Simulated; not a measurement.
Geometry relaxation, with input and output: CH5BCl

- system: CH5BCl, multiplicity 2
- method: UKS B3LYP-D4/def2-SVP

The input holds or restrains some coordinates. It belongs to a series of runs on one base structure; here: pulled along the bonds that form and break, towards end B. Figures and captions count atoms from 1; the log counts them from 0 in places.

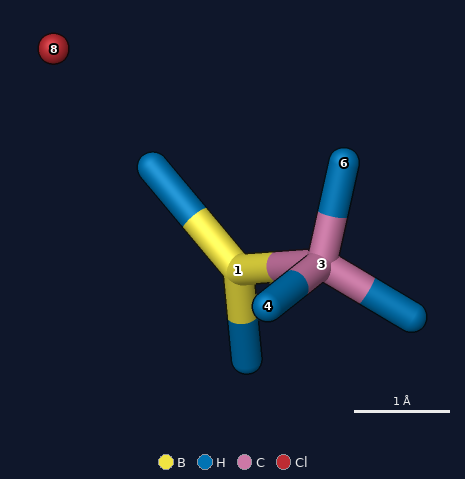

*The starting structure (stick view, seen at a tilt; atoms are numbered from 1 in the order of the input).*

Bond lengths as drawn: B–C 1.60 Å, B–H 1.19 to 1.44 Å and C–H 1.11 Å.

## Results in brief

- outcome: converged under the restraints of the input
- total energy: −14310.6617 eV
- mean-field energy: −14310.5185 eV
- ⟨S²⟩: 0.752
- largest force (length of the vector) at the end, held atoms and coordinates included: 0.794 eV/Å
- hardware: 2 threads of Arm Neoverse N1, 54 GiB of memory available, shared host
- wall time: 24 s (CPU time 46 s)
- peak memory: 0.16 GiB

## Input file
```yaml
crystal:
  periodic: [false, false, false]
  atoms:
    - { symbol: B, position_ang: [0.0, 0.0, 0.0] }
    - { symbol: H, position_ang: [0.0, 0.0, 1.44] }
    - { symbol: C, position_ang: [1.3856, 0.0, -0.8] }
    - { symbol: H, position_ang: [1.7152, -1.0462, -0.9702] }
    - { symbol: H, position_ang: [1.2491, 0.508, -1.7774] }
    - { symbol: H, position_ang: [2.1552, 0.5381, -0.2082] }
    - { symbol: H, position_ang: [-1.0305, 0.0, -0.595] }
    - { symbol: Cl, position_ang: [0.0, 0.0, 3.11] }
magnetization:
  spin_polarized: true
  initial_magnetization: 1
basis:
  gaussian: { orbitals: def2-SVP }
hamiltonian:
  xc: b3lyp
  dispersion: d4
relax:
  f_tol: 0.15
  max_steps: 25
  restrain:
    - { distance: [1, 7], at: 1.37, k: 30.0 }
    - { distance: [0, 1], at: 2.39, k: 30.0 }
```

Launched with:
```bash
dft run input.yaml --threads 2 --pin off --max-ram 3072MiB --backend cpu --events-out ev --progress --plain --runs-dir out
```

## What the program printed
```
The last accepted step is kept in [file] (removed where the run ends without a failure and the disk answers)
Engine: dft, aarch64-unknown-linux-gnu
Functional definition: B3LYP
  parameter a0 = 0.2
  parameter ax = 0.72
  parameter ac = 0.81
  exchange = (1 - a0 - ax)*slater_x + ax*b88_x + a0*exact_x
  correlation = (1 - ac)*vwn_rpa_c + ac*lyp_c
772 factors; integrals over basis functions are off by at most 4.0e-4 eV
mean field evaluation 1: about -14306.5047 eV, gradient 2.9e1 eV
mean field evaluation 2: about -14304.6471 eV, gradient 3.3e1 eV
mean field evaluation 4: about -14310.6166 eV, gradient 1.0e0 eV
mean field evaluation 8: about -14310.6359 eV, gradient 1.9e-2 eV
mean field evaluation 16: about -14310.6359 eV, gradient 2.0e-5 eV
mean field -14310.63587921 eV, -525.9061684637 hartree, gradient 2.0e-5 eV, S^2 0.754850; 0 other end points of the search recorded, 0 dependent functions left out
the calculation of the forces begins
reference -14310.63611061 eV, -525.9061769674 hartree; 17, 16 occupied and 54, 55 virtual orbitals, 772 factors
relax step   1: F+E_penalty+E_count = -14310.78938561 eV  Δ(F+E_penalty+E_count) = +0.000e0 eV  max|allowed force component| = 1.401e0 eV/Å  E_restraint = 14.88750000 eV  max|allowed force component, restraints' pulls added| = 3.676e1 eV/Å  Δτ_max = 0.0000 Å  (30 SCF iters, accepted)
  distance H 1 - Cl 7 = 1.6700 Å
  distance B 0 - H 1 = 1.4400 Å
these checks for a lower state are left out or cut short: starts, cluster_reference, orbital_swaps, neighbouring_geometries, increment
772 factors; integrals over basis functions are off by at most 8.1e-4 eV
mean field -14310.50884463 eV, -525.9015000290 hartree, gradient 2.5e-5 eV, S^2 0.753578; 0 other end points of the search recorded, 0 dependent functions left out
the calculation of the forces begins
reference -14310.50907788 eV, -525.9015086006 hartree; 17, 16 occupied and 54, 55 virtual orbitals, 772 factors
relax step   2: F+E_penalty+E_count = -14310.67036753 eV  Δ(F+E_penalty+E_count) = +1.190e-1 eV  max|allowed force component| = 1.287e0 eV/Å  E_restraint = 5.54553618 eV  max|allowed force component, restraints' pulls added| = 2.115e1 eV/Å  Δτ_max = 0.1948 Å  (35 SCF iters, accepted)
  distance H 1 - Cl 7 = 1.4617 Å
  distance B 0 - H 1 = 1.7889 Å
these checks for a lower state are left out or cut short: starts, cluster_reference, orbital_swaps, neighbouring_geometries, increment
774 factors; integrals over basis functions are off by at most 5.6e-4 eV
mean field evaluation 32: about -14310.3186 eV, gradient 1.7e-5 eV
mean field -14310.31862518 eV, -525.8945095932 hartree, gradient 4.6e-5 eV, S^2 0.751942; 0 other end points of the search recorded, 0 dependent functions left out
the calculation of the forces begins
reference -14310.31885881 eV, -525.8945181789 hartree; 17, 16 occupied and 54, 55 virtual orbitals, 774 factors
relax step   3: F+E_penalty+E_count = -14310.47393264 eV  Δ(F+E_penalty+E_count) = +1.964e-1 eV  max|allowed force component| = 2.244e0 eV/Å  E_restraint = 1.00710792 eV  max|allowed force component, restraints' pulls added| = 5.206e0 eV/Å  Δτ_max = 0.1947 Å  (34 SCF iters, accepted)
  distance H 1 - Cl 7 = 1.2961 Å
  distance B 0 - H 1 = 2.1416 Å
these checks for a lower state are left out or cut short: starts, cluster_reference, orbital_swaps, neighbouring_geometries, increment
772 factors; integrals over basis functions are off by at most 1.3e-3 eV
mean field -14310.42195662 eV, -525.8983069533 hartree, gradient 1.5e-5 eV, S^2 0.751806; 0 other end points of the search recorded, 0 dependent functions left out
the calculation of the forces begins
reference -14310.42219328 eV, -525.8983156506 hartree; 17, 16 occupied and 54, 55 virtual orbitals, 772 factors
relax step   4: F+E_penalty+E_count = -14310.56636943 eV  Δ(F+E_penalty+E_count) = -9.244e-2 eV  max|allowed force component| = 1.456e0 eV/Å  E_restraint = 0.03166885 eV  max|allowed force component, restraints' pulls added| = 8.030e-1 eV/Å  Δτ_max = 0.1949 Å  (33 SCF iters, accepted)
  distance H 1 - Cl 7 = 1.3432 Å
  distance B 0 - H 1 = 2.3527 Å
these checks for a lower state are left out or cut short: starts, cluster_reference, orbital_swaps, neighbouring_geometries, increment
772 factors; integrals over basis functions are off by at most 1.1e-3 eV
mean field -14310.46979520 eV, -525.9000649888 hartree, gradient 1.8e-5 eV, S^2 0.751667; 0 other end points of the search recorded, 0 dependent functions left out
the calculation of the forces begins
reference -14310.47003575 eV, -525.9000738290 hartree; 17, 16 occupied and 54, 55 virtual orbitals, 772 factors
relax step   5: F+E_penalty+E_count = -14310.61175004 eV  Δ(F+E_penalty+E_count) = -4.538e-2 eV  max|allowed force component| = 1.358e0 eV/Å  E_restraint = 0.00012691 eV  max|allowed force component, restraints' pulls added| = 1.441e0 eV/Å  Δτ_max = 0.1944 Å  (33 SCF iters, accepted)
  distance H 1 - Cl 7 = 1.3728 Å
  distance B 0 - H 1 = 2.3907 Å
these checks for a lower state are left out or cut short: starts, cluster_reference, orbital_swaps, neighbouring_geometries, increment
772 factors; integrals over basis functions are off by at most 1.2e-3 eV
mean field -14310.50941053 eV, -525.9015208253 hartree, gradient 2.2e-5 eV, S^2 0.751567; 0 other end points of the search recorded, 0 dependent functions left out
the calculation of the forces begins
reference -14310.50965007 eV, -525.9015296281 hartree; 17, 16 occupied and 54, 55 virtual orbitals, 772 factors
relax step   6: F+E_penalty+E_count = -14310.65253495 eV  Δ(F+E_penalty+E_count) = -4.078e-2 eV  max|allowed force component| = 9.731e-1 eV/Å  E_restraint = 0.00890132 eV  max|allowed force component, restraints' pulls added| = 6.240e-1 eV/Å  Δτ_max = 0.1315 Å  (32 SCF iters, accepted)
  distance H 1 - Cl 7 = 1.3512 Å
  distance B 0 - H 1 = 2.3745 Å
these checks for a lower state are left out or cut short: starts, cluster_reference, orbital_swaps, neighbouring_geometries, increment
772 factors; integrals over basis functions are off by at most 1.3e-3 eV
mean field -14310.51827721 eV, -525.9018466696 hartree, gradient 1.9e-5 eV, S^2 0.751548; 0 other end points of the search recorded, 0 dependent functions left out
the calculation of the forces begins
reference -14310.51851717 eV, -525.9018554880 hartree; 17, 16 occupied and 54, 55 virtual orbitals, 772 factors
relax step   7: F+E_penalty+E_count = -14310.66149043 eV  Δ(F+E_penalty+E_count) = -8.955e-3 eV  max|allowed force component| = 7.851e-1 eV/Å  E_restraint = 0.01255338 eV  max|allowed force component, restraints' pulls added| = 7.682e-2 eV/Å  Δτ_max = 0.0343 Å  (33 SCF iters, accepted)
  distance H 1 - Cl 7 = 1.3421 Å
  distance B 0 - H 1 = 2.3823 Å
772 factors; integrals over basis functions are off by at most 1.3e-3 eV
mean field evaluation 64: about -14306.1254 eV, gradient 3.0e1 eV
```

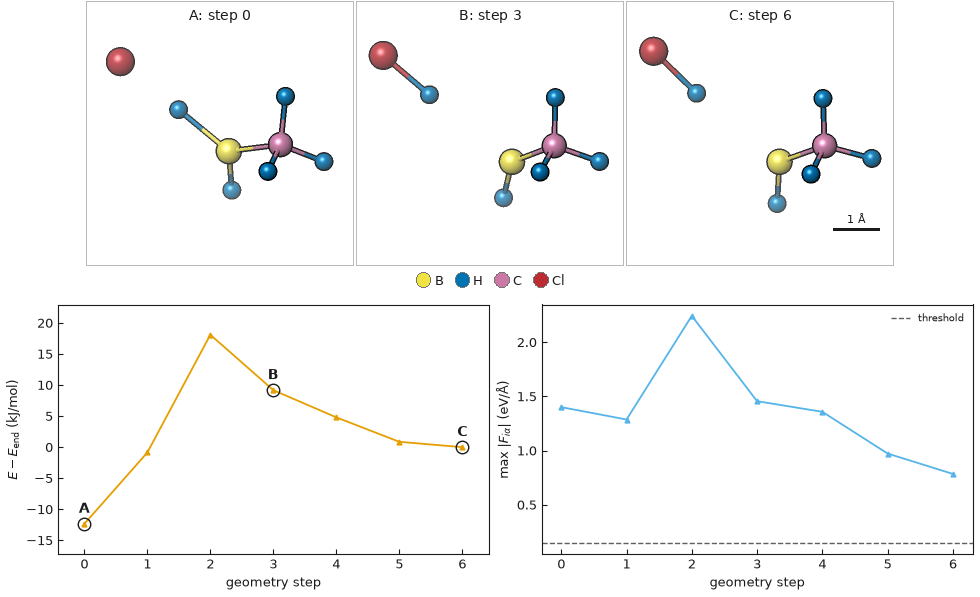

*Frames of the restrained relaxation (ball-and-stick view, seen at a tilt) above the curves, on which the letters mark them (the first geometry is step 0 here and step 1 in the log).*

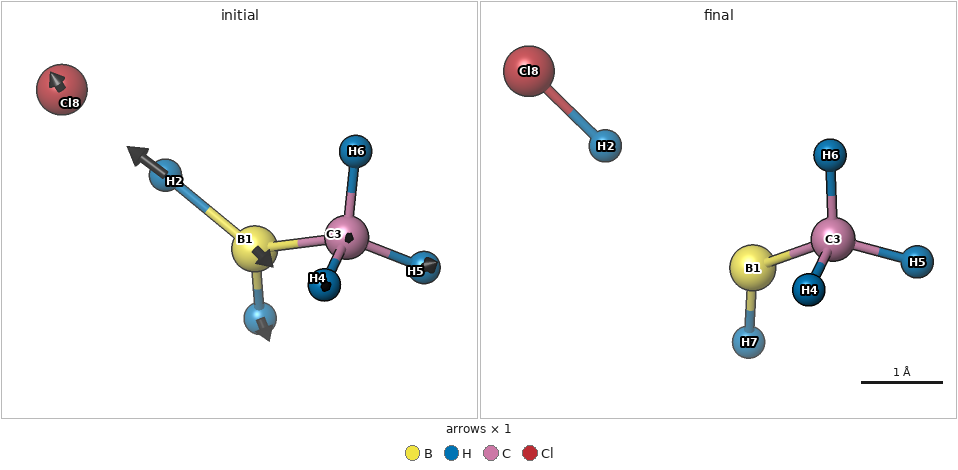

*Before (left) and after (right) the restrained relaxation, at one scale (ball-and-stick view, seen at a tilt). The black arrows give the displacements, at true length.*

The atom that moves furthest after the best rigid fit is H2 (0.62 Å). By element the largest moves are H 0.62 Å, B 0.34 Å, Cl 0.28 Å, C 0.10 Å. Among the contacts that change: B1–H2 1.440 → 2.382 Å, H2–Cl8 1.670 → 1.342 Å, B1–C3 1.600 → 1.537 Å, B1–H7 1.190 → 1.205 Å. Among the angles that change: C3–B1–H7 120.0° → 132.0°, B1–C3–H6 109.5° → 115.0°, B1–C3–H4 109.5° → 104.8°. Over 6 geometry steps the energy rises by 12.3 kJ/mol. Largest force component: 1.4 eV/Å at the start, 0.79 eV/Å at the end. (Atoms are counted from 1 in the order of the input.)

```
mean field -14310.51827721 eV, -525.9018466696 hartree, gradient 1.9e-5 eV, S^2 0.751548; 1 other end points of the search recorded, 0 dependent functions left out
the calculation of the forces begins
reference -14310.51851717 eV, -525.9018554880 hartree; 17, 16 occupied and 54, 55 virtual orbitals, 772 factors
Total energy: -14310.66173039 eV, -525.9071184770 hartree
Atom 0 at    -0.049926     0.001844    -0.332453 Å, force    -0.031833    -0.000872     0.197360 eV/Å
Atom 1 at    -0.112400     0.049509     2.048565 Å, force     0.115841    -0.033557     0.544743 eV/Å
Atom 2 at     1.382224     0.051311    -0.887092 Å, force     0.065332     0.076822     0.013409 eV/Å
Atom 3 at     1.655824    -1.010968    -1.063622 Å, force    -0.022134    -0.035124     0.003370 eV/Å
Atom 4 at     1.464665     0.555178    -1.869253 Å, force    -0.030287    -0.017783     0.041031 eV/Å
Atom 5 at     2.136688     0.458388    -0.194604 Å, force    -0.007539    -0.012123    -0.021535 eV/Å
Atom 6 at    -1.120286    -0.116541    -0.872569 Å, force     0.024324    -0.003611     0.006691 eV/Å
Atom 7 at     0.117811     0.011179     3.370229 Å, force    -0.113703     0.026248    -0.785067 eV/Å
Dipole moment:     0.150011    -0.017773    -0.654237 e Å
```

## Trajectory as extended XYZ (Å, eV, eV/Å), 7 frames, from step=1 to step=7
```
8
Properties=species:S:1:pos:R:3:forces:R:3 step=1 energy=-14310.78939
B     0.0000    0.0000    0.0000    1.4014  -0.1124  -0.1148
H     0.0000    0.0000    1.4400   -0.0828  -0.0179  -0.7430
C     1.3856    0.0000   -0.8000   -0.8405   0.5501   1.0396
H     1.7152   -1.0462   -0.9702   -0.0087   0.1527   0.0354
H     1.2491    0.5080   -1.7774    0.0705  -0.2418   0.1470
H     2.1552    0.5381   -0.2082    0.0566  -0.3108  -0.2534
H    -1.0305    0.0000   -0.5950   -0.6175  -0.0223   0.2731
Cl    0.0000    0.0000    3.1100    0.0210   0.0024  -0.3841
8
Properties=species:S:1:pos:R:3:forces:R:3 step=2 energy=-14310.67037
B     0.0078   -0.0013   -0.1541    1.1011  -0.0877   1.2872
H    -0.0006   -0.0003    1.6348   -0.0706  -0.0027   0.3629
C     1.3949    0.0042   -0.8086   -0.2805   0.3651   0.1633
H     1.7161   -1.0446   -0.9705    0.0293   0.1114  -0.0542
H     1.2534    0.5064   -1.7802    0.3791  -0.1034  -0.2396
H     2.1566    0.5358   -0.2092    0.0106  -0.2193  -0.1060
H    -1.0538   -0.0004   -0.6095   -1.2012  -0.0643  -0.4297
Cl    0.0002    0.0000    3.0965    0.0322   0.0009  -0.9839
8
Properties=species:S:1:pos:R:3:forces:R:3 step=3 energy=-14310.47393
B     0.0194   -0.0033   -0.3121   -0.4889   0.0034   2.2439
H    -0.0065    0.0006    1.8294   -0.0601   0.0186  -1.0796
C     1.4061    0.0095   -0.8273    0.6804   0.1662  -0.6421
H     1.7182   -1.0427   -0.9751    0.0910   0.0696  -0.1792
H     1.2721    0.5069   -1.7961    0.7253   0.0337  -0.5946
H     2.1547    0.5321   -0.2093   -0.0251  -0.1346  -0.0053
H    -1.0909   -0.0031   -0.6357   -0.9622  -0.1505  -0.6926
Cl    0.0014    0.0000    3.1255    0.0397  -0.0064   0.9493
8
Properties=species:S:1:pos:R:3:forces:R:3 step=4 energy=-14310.56637
B    -0.0079    0.0102   -0.3747   -0.8167  -0.0556   1.4564
H    -0.0367    0.0104    1.9778   -0.0187   0.0066   0.4156
C     1.4109    0.0233   -0.8802    0.1906   0.2673  -0.6288
H     1.7235   -1.0303   -1.0167    0.0180  -0.0084  -0.1008
H     1.3786    0.5131   -1.8733    0.4830  -0.0919  -0.1057
H     2.1487    0.5131   -0.2227   -0.0588  -0.0572  -0.0363
H    -1.1547   -0.0375   -0.7310    0.1989  -0.0642  -0.3268
Cl    0.0123   -0.0025    3.3200    0.0036   0.0032  -0.6736
8
Properties=species:S:1:pos:R:3:forces:R:3 step=5 energy=-14310.61175
B    -0.0069    0.0060   -0.3287   -0.1153  -0.0122   0.5660
H    -0.2113    0.0518    2.0528    0.3741  -0.0778   1.0858
C     1.4079    0.0369   -0.9147    0.0279   0.2264  -0.2111
H     1.7093   -1.0177   -1.0750   -0.0325  -0.0634  -0.0008
H     1.4415    0.5298   -1.9095    0.0606  -0.0845   0.1184
H     2.1635    0.4853   -0.2489    0.0010  -0.0262  -0.0291
H    -1.1200   -0.0792   -0.7672   -0.0038  -0.0314  -0.1711
Cl    0.0905   -0.0129    3.3904   -0.3120   0.0692  -1.3582
8
Properties=species:S:1:pos:R:3:forces:R:3 step=6 energy=-14310.65253
B    -0.0553    0.0115   -0.3377   -0.0792  -0.0504   0.2086
H    -0.0812    0.0423    2.0364    0.0960  -0.0309   0.7190
C     1.3784    0.0475   -0.8870    0.0992   0.1540  -0.0325
H     1.6663   -1.0125   -1.0461   -0.0393  -0.0600   0.0137
H     1.4683    0.5401   -1.8758   -0.0395  -0.0340   0.0760
H     2.1213    0.4724   -0.1926    0.0155  -0.0160  -0.0295
H    -1.1301   -0.1054   -0.8719    0.0555   0.0082   0.0177
Cl    0.1069    0.0041    3.3739   -0.1082   0.0293  -0.9731
8
Properties=species:S:1:pos:R:3:forces:R:3 step=7 energy=-14310.66149
B    -0.0499    0.0018   -0.3325   -0.0318  -0.0009   0.1974
H    -0.1124    0.0495    2.0486    0.1158  -0.0336   0.5447
C     1.3822    0.0513   -0.8871    0.0653   0.0768   0.0134
H     1.6558   -1.0110   -1.0636   -0.0221  -0.0351   0.0034
H     1.4647    0.5552   -1.8693   -0.0303  -0.0178   0.0410
H     2.1367    0.4584   -0.1946   -0.0075  -0.0121  -0.0215
H    -1.1203   -0.1165   -0.8726    0.0243  -0.0036   0.0067
Cl    0.1178    0.0112    3.3702   -0.1137   0.0262  -0.7851
```
